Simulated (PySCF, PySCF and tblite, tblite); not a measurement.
# C₅H₁₀N₂O: conformers and averaged spectra, part 3 of 3

PySCF and tblite. Atoms count from 0.

### 8 Shieldings, conformer 4: PBE0/pcSseg-1

The job: settings as JSON, then the geometry in Å.

```
{"job": {"xc": "PBE0", "basis": "pcSseg-1", "kind": "nmr", "pop": false}, "charge": 0, "multiplicity": 1}
C      1.349535    -0.739106     1.605087
C      0.836997     0.568574     1.013538
C      0.106479     0.347969    -0.309728
C     -0.293427     1.653258    -0.978136
N     -0.750619     1.790091    -2.133388
N     -1.087964    -0.460678    -0.117627
C     -1.388176    -1.500523    -0.916106
O     -0.710720    -1.891009    -1.833363
H      1.859753    -0.555786     2.547303
H      2.047785    -1.215939     0.921397
H      0.527641    -1.428076     1.786215
H      0.159408     1.055840     1.720364
H      1.676137     1.243479     0.834479
H      0.735491    -0.226185    -1.003204
H     -0.200788     2.553706    -0.376350
H     -0.825971     0.926472    -2.672063
H     -1.734117    -0.164030     0.596515
H     -2.342689    -1.979091    -0.628169
```

The program printed:

```text
coarse grid: 14840 points
cycle   1  E = -380.5603725872  dE =  1.182e+00  |g| = 8.965e-01  |ddm| = 3.696e+00
cycle   2  E = -379.9567403579  dE =  6.036e-01  |g| = 1.935e+00  |ddm| = 2.564e+00
cycle   3  E = -380.7193109653  dE = -7.626e-01  |g| = 2.107e-01  |ddm| = 1.969e+00
cycle   4  E = -380.7272678227  dE = -7.957e-03  |g| = 1.050e-01  |ddm| = 2.370e-01
cycle   5  E = -380.7293272205  dE = -2.059e-03  |g| = 3.118e-02  |ddm| = 7.947e-02
cycle   6  E = -380.7295293996  dE = -2.022e-04  |g| = 9.836e-03  |ddm| = 2.962e-02
cycle   7  E = -380.7295478631  dE = -1.846e-05  |g| = 3.581e-03  |ddm| = 9.241e-03
cycle   8  E = -380.7295504426  dE = -2.579e-06  |g| = 7.483e-04  |ddm| = 2.916e-03
final grid: 142952 points
cycle   9  E = -380.7839337392  dE = -3.751e-05  |g| = 1.300e-02  |ddm| = 3.501e-02
cycle  10  E = -380.7838620946  dE =  7.164e-05  |g| = 2.330e-02  |ddm| = 2.620e-02
cycle  11  E = -380.7839672787  dE = -1.052e-04  |g| = 3.301e-03  |ddm| = 1.796e-02
cycle  12  E = -380.7839695519  dE = -2.273e-06  |g| = 3.180e-04  |ddm| = 2.625e-03
cycle  13  E = -380.7839695633  dE = -1.141e-08  |g| = 2.365e-04  |ddm| = 3.805e-04
cycle  14  E = -380.7839695749  dE = -1.155e-08  |g| = 5.908e-05  |ddm| = 2.220e-04
cycle  15  E = -380.7839695757  dE = -7.719e-10  |g| = 1.533e-05  |ddm| = 6.292e-05
converged SCF energy = -380.7839695757

GIAO shielding tensors (ppm)
atom      isotropic    diamagn.    paramagn.     s11        s22        s33       span
  0 C      174.183     246.639     -72.455    161.733    173.001    187.816     26.083
  1 C      158.074     248.581     -90.508    148.355    157.783    168.083     19.727
  2 C      134.666     249.688    -115.022    113.198    125.891    164.907     51.708
  3 C        7.521     251.662    -244.141   -108.145     23.592    107.117    215.262
  4 N     -106.147     323.657    -429.804   -430.421   -125.708    237.687    668.108
  5 N      113.169     331.053    -217.884      9.797    136.707    193.003    183.206
  6 C       24.687     245.742    -221.054    -71.779     50.089     95.753    167.532
  7 O      -72.613     403.035    -475.648   -371.445   -190.635    344.240    715.684
  8 H       30.556      28.257       2.298     25.836     27.695     38.135     12.299
  9 H       30.772      30.256       0.516     26.440     28.712     37.165     10.725
 10 H       30.457      31.131      -0.674     25.668     30.399     35.304      9.635
 11 H       30.438      32.611      -2.173     26.667     28.936     35.712      9.044
 12 H       29.897      31.591      -1.694     25.463     28.340     35.890     10.427
 13 H       27.090      34.721      -7.631     24.326     26.812     30.132      5.806
 14 H       23.833      30.073      -6.240     20.700     22.231     28.569      7.868
 15 H       20.321      35.356     -15.035      9.059     23.704     28.200     19.140
 16 H       27.432      36.224      -8.792     23.912     27.953     30.431      6.519
 17 H       23.313      26.897      -3.584     19.720     23.015     27.205      7.485
```

Run time: 24 s. Hardware: 1 thread of Arm Neoverse V1, shared host.

Key values: HOMO -7.18 eV, LUMO -0.48 eV; dipole 4.19 D.

### 9 Shieldings, conformer 5: PBE0/pcSseg-1

The job: settings as JSON, then the geometry in Å.

```
{"job": {"xc": "PBE0", "basis": "pcSseg-1", "kind": "nmr", "pop": false}, "charge": 0, "multiplicity": 1}
C     -2.343034    -0.087749    -0.355006
C     -0.920301    -0.001105    -0.892406
C      0.137020     0.004749     0.224450
C      0.202680     1.339424     0.930743
N      1.219887     1.978750     1.278930
N      1.440808    -0.363668    -0.294121
C      2.086781    -1.475498     0.106728
O      1.681425    -2.252532     0.932231
H     -2.589862     0.775460     0.257281
H     -2.467072    -0.984409     0.247481
H     -3.048895    -0.129059    -1.180913
H     -0.729032    -0.866807    -1.530790
H     -0.806569     0.898751    -1.502735
H     -0.113498    -0.765774     0.966579
H     -0.757253     1.792029     1.156468
H      2.108867     1.521684     1.070621
H      1.832695     0.220309    -1.016403
H      3.056594    -1.598237    -0.410793
```

The program printed:

```text
coarse grid: 14840 points
cycle   1  E = -380.5624663275  dE =  1.186e+00  |g| = 8.960e-01  |ddm| = 3.698e+00
cycle   2  E = -379.9730272228  dE =  5.894e-01  |g| = 1.920e+00  |ddm| = 2.517e+00
cycle   3  E = -380.7211159924  dE = -7.481e-01  |g| = 2.097e-01  |ddm| = 1.926e+00
cycle   4  E = -380.7287842634  dE = -7.668e-03  |g| = 1.064e-01  |ddm| = 2.272e-01
cycle   5  E = -380.7308252470  dE = -2.041e-03  |g| = 3.501e-02  |ddm| = 7.984e-02
cycle   6  E = -380.7310877827  dE = -2.625e-04  |g| = 9.255e-03  |ddm| = 3.282e-02
cycle   7  E = -380.7311045468  dE = -1.676e-05  |g| = 3.333e-03  |ddm| = 8.718e-03
cycle   8  E = -380.7311067964  dE = -2.250e-06  |g| = 7.101e-04  |ddm| = 2.699e-03
final grid: 142952 points
cycle   9  E = -380.7860109418  dE = -3.982e-05  |g| = 1.271e-02  |ddm| = 3.304e-02
cycle  10  E = -380.7859442830  dE =  6.666e-05  |g| = 2.259e-02  |ddm| = 2.463e-02
cycle  11  E = -380.7860428468  dE = -9.856e-05  |g| = 3.276e-03  |ddm| = 1.704e-02
cycle  12  E = -380.7860450954  dE = -2.249e-06  |g| = 2.324e-04  |ddm| = 2.601e-03
cycle  13  E = -380.7860451043  dE = -8.884e-09  |g| = 1.479e-04  |ddm| = 3.200e-04
cycle  14  E = -380.7860451087  dE = -4.399e-09  |g| = 4.923e-05  |ddm| = 1.368e-04
cycle  15  E = -380.7860451092  dE = -4.814e-10  |g| = 1.869e-05  |ddm| = 5.309e-05
converged SCF energy = -380.7860451092

GIAO shielding tensors (ppm)
atom      isotropic    diamagn.    paramagn.     s11        s22        s33       span
  0 C      173.194     247.237     -74.043    160.040    172.837    186.707     26.667
  1 C      154.888     249.247     -94.359    132.270    157.763    174.630     42.360
  2 C      132.742     250.660    -117.918    109.026    138.765    150.434     41.408
  3 C       13.621     252.985    -239.364   -106.786     21.629    126.020    232.806
  4 N      -80.438     322.930    -403.368   -419.629    -97.007    275.322    694.951
  5 N      121.912     330.871    -208.959     17.052    145.965    202.719    185.667
  6 C       26.563     244.194    -217.631    -69.464     54.266     94.886    164.351
  7 O      -77.333     402.835    -480.168   -380.976   -197.522    346.498    727.474
  8 H       30.302      30.328      -0.026     25.668     28.845     36.393     10.725
  9 H       30.453      30.262       0.191     26.053     28.902     36.403     10.350
 10 H       30.409      28.203       2.206     25.781     27.548     37.899     12.118
 11 H       30.111      32.872      -2.761     24.861     30.705     34.767      9.905
 12 H       30.253      32.620      -2.367     26.022     30.180     34.556      8.534
 13 H       26.917      34.068      -7.151     22.505     27.958     30.288      7.783
 14 H       23.634      31.026      -7.392     20.659     21.821     28.421      7.763
 15 H       20.419      35.532     -15.113      9.651     23.347     28.257     18.606
 16 H       27.512      36.492      -8.980     24.319     27.403     30.815      6.496
 17 H       23.339      26.067      -2.729     19.596     22.888     27.531      7.936
```

It took 23 s on 1 thread of Arm Neoverse V1, shared host.

Key values: HOMO -7.50 eV, LUMO -0.20 eV; dipole 3.64 D.

### 10 Shieldings, conformer 6: PBE0/pcSseg-1

The job: settings as JSON, then the geometry in Å.

```
{"job": {"xc": "PBE0", "basis": "pcSseg-1", "kind": "nmr", "pop": false}, "charge": 0, "multiplicity": 1}
C      1.802804    -0.329829    -0.717338
C      0.560151     0.521452    -0.957083
C     -0.495248     0.363774     0.151193
C      0.007321     0.794258     1.511309
N      0.711846     1.783214     1.810722
N     -1.013644    -0.988351     0.206186
C     -2.262105    -1.289108    -0.195256
O     -3.063971    -0.494926    -0.617060
H      2.543686    -0.129382    -1.487216
H      1.563373    -1.390248    -0.751758
H      2.244840    -0.103162     0.250801
H      0.844992     1.573597    -1.020449
H      0.101900     0.247466    -1.908956
H     -1.363104     0.991768    -0.100134
H     -0.305468     0.159010     2.337387
H      0.992810     2.377125     1.031558
H     -0.396138    -1.712819     0.533979
H     -2.482804    -2.367522    -0.089543
```

The program printed:

```text
coarse grid: 14840 points
cycle   1  E = -380.5616330300  dE =  1.188e+00  |g| = 8.946e-01  |ddm| = 3.701e+00
cycle   2  E = -379.9612042352  dE =  6.004e-01  |g| = 1.930e+00  |ddm| = 2.577e+00
cycle   3  E = -380.7192655365  dE = -7.581e-01  |g| = 2.126e-01  |ddm| = 1.970e+00
cycle   4  E = -380.7274223364  dE = -8.157e-03  |g| = 1.031e-01  |ddm| = 2.345e-01
cycle   5  E = -380.7294398147  dE = -2.017e-03  |g| = 2.929e-02  |ddm| = 7.782e-02
cycle   6  E = -380.7296145660  dE = -1.748e-04  |g| = 1.004e-02  |ddm| = 2.869e-02
cycle   7  E = -380.7296339077  dE = -1.934e-05  |g| = 3.438e-03  |ddm| = 9.635e-03
cycle   8  E = -380.7296362924  dE = -2.385e-06  |g| = 7.555e-04  |ddm| = 3.019e-03
final grid: 142952 points
cycle   9  E = -380.7841136653  dE = -3.883e-05  |g| = 1.283e-02  |ddm| = 3.530e-02
cycle  10  E = -380.7840438737  dE =  6.979e-05  |g| = 2.300e-02  |ddm| = 2.527e-02
cycle  11  E = -380.7841460770  dE = -1.022e-04  |g| = 3.171e-03  |ddm| = 1.731e-02
cycle  12  E = -380.7841481679  dE = -2.091e-06  |g| = 3.483e-04  |ddm| = 2.653e-03
cycle  13  E = -380.7841481846  dE = -1.669e-08  |g| = 2.322e-04  |ddm| = 4.467e-04
cycle  14  E = -380.7841481956  dE = -1.099e-08  |g| = 6.521e-05  |ddm| = 2.363e-04
cycle  15  E = -380.7841481965  dE = -9.298e-10  |g| = 1.544e-05  |ddm| = 7.204e-05
converged SCF energy = -380.7841481965

GIAO shielding tensors (ppm)
atom      isotropic    diamagn.    paramagn.     s11        s22        s33       span
  0 C      178.147     249.371     -71.224    168.703    177.422    188.316     19.613
  1 C      159.409     248.200     -88.790    152.278    154.544    171.405     19.127
  2 C      135.596     251.505    -115.909    111.584    133.926    161.277     49.692
  3 C        5.862     251.895    -246.033   -104.175     18.765    102.997    207.172
  4 N      -92.078     323.826    -415.904   -418.266   -112.970    255.001    673.267
  5 N      125.674     330.608    -204.934      4.070    157.489    215.463    211.393
  6 C       26.902     243.880    -216.978    -70.713     56.168     95.252    165.965
  7 O      -76.967     401.805    -478.771   -379.640   -202.754    351.495    731.135
  8 H       30.745      29.269       1.476     25.913     27.760     38.563     12.651
  9 H       31.014      31.927      -0.914     25.900     30.406     36.734     10.834
 10 H       30.815      31.525      -0.711     26.180     30.394     35.870      9.690
 11 H       29.851      33.428      -3.578     25.944     27.709     35.899      9.955
 12 H       30.117      32.318      -2.201     25.604     29.296     35.450      9.846
 13 H       26.516      33.398      -6.882     21.945     26.425     31.177      9.232
 14 H       23.862      30.483      -6.621     21.146     22.136     28.303      7.157
 15 H       20.763      35.446     -14.682      9.460     24.406     28.424     18.964
 16 H       26.452      36.143      -9.691     22.280     27.985     29.093      6.813
 17 H       23.414      25.843      -2.430     19.508     23.243     27.490      7.983
```

It took 23 s on 1 thread of Arm Neoverse V1, shared host.

Key values: HOMO -7.43 eV, LUMO -0.42 eV; dipole 3.41 D.

### 11 The ensemble: properties at PBE0/pcSseg-1

The job: settings as JSON, then the geometry in Å.

```
{"job": {"study": "conf", "smiles": "[H]/N=C\\[C@@H](CC)NC=O", "search": {"seed": 5152, "n_embed": 200, "ff_keep": 26, "window": 3.0, "nmax": 10, "temps": [220, 260, 298.15, 340, 380], "t_ref": 298.15, "order": 0.001}, "level": {"nmr": {"xc": "PBE0", "basis": "pcSseg-1"}}, "kind": "conf"}, "charge": 0, "multiplicity": 1}
C      0.140687    -1.644018     1.402042
C     -0.525522    -1.278564     0.081307
C     -0.479825     0.232427    -0.184312
C     -1.282470     0.593990    -1.415086
N     -0.962725     1.360829    -2.349518
N      0.884360     0.706418    -0.296607
C      1.397170     1.635192     0.532685
O      0.795565     2.179730     1.422092
H     -0.358688    -1.146006     2.229543
H      1.185496    -1.341746     1.406170
H      0.093399    -2.717996     1.563912
H     -0.030076    -1.799622    -0.742618
H     -1.569065    -1.596640     0.097967
H     -0.912344     0.767681     0.672222
H     -2.257162     0.119558    -1.481448
H     -0.048428     1.804378    -2.250215
H      1.464725     0.275099    -0.999283
H      2.456142     1.855607     0.299492
```

The program printed:

```text
conformer  sym    E(xTB)   E(DFT)   G(298.15 K)  weight  dipole/D
    1     C1      0.000    0.000    0.000   0.6372    3.698
    2     C1      0.340    0.412    0.530   0.2606    3.604
    3     C1      0.730    2.403    2.192   0.0158    3.795
    4     C1      0.928    2.638    2.451   0.0102    4.195
    5     C1      0.830    1.462    1.398   0.0602    3.636
    6     C1      1.251    2.443    2.181   0.0161    3.411

mean shielding (ppm) by class
class atoms           220 K      260 K   298.15 K      340 K      380 K
  0 C  0            174.396    174.515    174.603    174.678    174.735
  1 C  1            156.967    156.989    157.004    157.016    157.027
  2 C  2            131.691    131.809    131.903    131.989    132.058
  3 C  3             11.058     11.041     11.017     10.983     10.944
  4 N  4            -82.822    -83.222    -83.615    -84.056    -84.477
  5 N  5            129.253    129.162    128.992    128.745     128.48
  6 C  6             25.575     25.636     25.691     25.747     25.796
  7 O  7            -80.258    -80.097    -79.938    -79.764    -79.603
  8 H  8,9,10        30.626     30.633     30.637     30.641     30.644
  9 H  11            30.525     30.483     30.449     30.416     30.389
 10 H  12            29.876     29.893     29.909     29.925     29.939
 11 H  13            26.818      26.81     26.806     26.805     26.805
 12 H  14            23.845     23.844     23.843     23.843     23.844
 13 H  15            20.298     20.299     20.304     20.312      20.32
 14 H  16            27.687     27.651     27.619     27.587     27.559
 15 H  17            23.221      23.23     23.238     23.247     23.254
```

The search (ETKDG, MMFF94s, GFN2-xTB) embedded 200 structures, kept 10 distinct ones after the force field and 6 after xTB; 6 were carried on (window 3.0 kcal/mol at the search's own energies). Energies: PBE0/pcSseg-1 with D3(BJ).

The conformers at 298 K:

```csv
no.,group,mirror pair,ΔE xTB,ΔE DFT,ΔG,weight (%),μ (D),C0–C1–C2–N5 (°),N5–C2–C3–N4 (°),C1–C2–N5–C6 (°),C2–N5–C6–O7 (°),"A, B, C (GHz)"
1,C1,no,0.00,0.00,0.00,63.7,3.70,62,-10,-120,-1,"2.07, 1.91, 1.13"
2,C1,no,0.34,0.41,0.53,26.1,3.60,-64,-11,-114,-2,"2.56, 1.54, 1.15"
3,C1,no,0.73,2.40,2.19,1.6,3.79,174,-122,-123,1,"2.69, 1.37, 1.09"
4,C1,no,0.93,2.64,2.45,1.0,4.20,64,-66,-133,2,"2.20, 1.81, 1.13"
5,C1,no,0.83,1.46,1.40,6.0,3.64,161,-13,-116,-1,"2.37, 1.55, 1.08"
6,C1,no,1.25,2.44,2.18,1.6,3.41,-64,167,-108,-1,"2.97, 1.36, 1.09"
```

Energies in kcal/mol. ΔG holds xTB vibrations and rotation, symmetry numbers and mirror pairs.

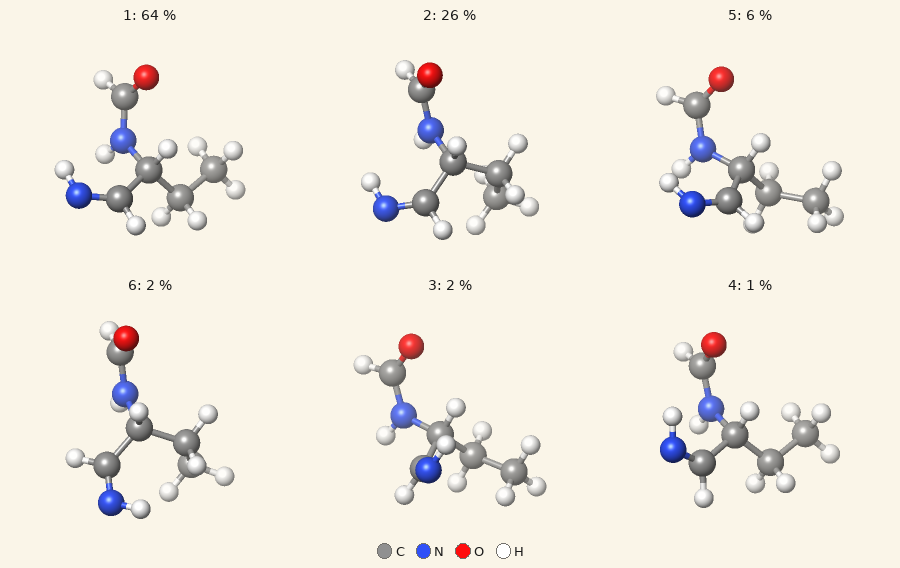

The conformers with their weights.

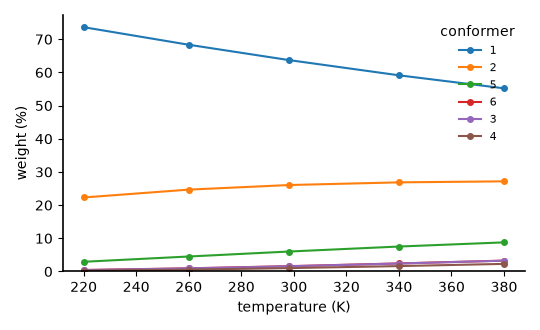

Weights against temperature.

Other ways of weighting, at the same temperature:

```csv
scheme,1,2,5,6,3,4,mean μ (D)
DFT free energy,64,26,6,2,2,1,3.67
"DFT energy, symmetry counted",61,31,5,1,1,1,3.67
DFT energy alone,61,31,5,1,1,1,3.67
"xTB energy, symmetry counted",41,23,10,5,12,9,3.71
xTB free energy,38,18,10,7,16,11,3.72
lowest conformer only,100,0,0,0,0,0,3.70
equal weights,17,17,17,17,17,17,3.72
conformers found from three starts alone,0,0,79,0,21,0,3.67
```

Shifts against references run at the same level (¹³C TMS 186.9, ¹⁷O H2O 336.1, ¹⁵N NH3 267.7, ¹H TMS 31.72 ppm of shielding), by class of atoms, at 298 K:

```csv
atoms,environment,no. 1,no. 2,no. 5,average
C3,"carbon bonded to C, N, H",175.7,176.5,173.3,175.9
C6,"carbon bonded to N, O, H",161.6,160.7,160.4,161.2
C2,"carbon bonded to 2 C, N, H",55.9,53.1,54.2,55.0
C1,"carbon bonded to 2 C, 2 H",30.2,28.8,32.0,29.9
C0,"carbon bonded to C, 3 H",13.4,9.4,13.7,12.3
H15,hydrogen on a nitrogen bonded to C,11.38,11.58,11.30,11.41
H17,"hydrogen on a carbon bonded to N, O",8.53,8.41,8.38,8.48
H14,"hydrogen on a carbon bonded to C, N",7.86,7.87,8.08,7.87
H13,"hydrogen on a carbon bonded to 2 C, N",4.81,5.20,4.80,4.91
H16,hydrogen on a nitrogen bonded to 2 C,3.84,4.58,4.20,4.10
H12,hydrogen on a carbon bonded to 2 C,1.91,1.68,1.46,1.81
H11,hydrogen on a carbon bonded to 2 C,0.95,1.91,1.61,1.27
"H8, H9, H10",hydrogen on a carbon bonded to C,1.15,0.86,1.33,1.08
N4,"nitrogen bonded to C, H",348.6,356.5,348.2,351.3
N5,"nitrogen bonded to 2 C, H",139.3,134.3,145.8,138.7
O7,oxygen bonded to C,416.9,415.0,413.4,416.0
```

Effective distances for nuclear Overhauser effects, ⟨r⁻⁶⟩^(−1/6) over all pairs of two classes (Å): H11···H12 1.77; H16···H17 2.27; H15···H16 2.49; H12···H13 2.52; H12···H14 2.58; H8···H11 2.61; H8···H12 2.61; H13···H14 2.63.

### 12 What came out

What follows sums up all 3 parts.

```
                           quantity                                                value
                         conformers  6; the first in weight is no. 1 (C1), 64 % at 298 K
            root-mean-square dipole                                               3.67 D
averaged ¹³C shifts (PBE0/pcSseg-1)                   175.9, 161.2, 55.0, 29.9, 12.3 ppm
 averaged ¹H shifts (PBE0/pcSseg-1)  11.41, 8.48, 7.87, 4.91, 4.10, 1.81, 1.27, 1.08 ppm
```

In words: Conformer 1 leads with 64 % at 298 K, and its share goes from 74 % at 220 K to 55 % at 380 K. Among conformers over 5 %, H11 differs by 0.96 ppm, while the average moves by 0.14 ppm from 220 to 380 K. Conformer 4 (1 % of the weight) has an imaginary mode: no true minimum, yet counted in the averages. Where an open-chain amide-type bond turns slowly on the NMR time scale, such averages don't hold. Protons on O, N, S or Se exchange and bind to solvent, so their values hold for the lone molecule only.
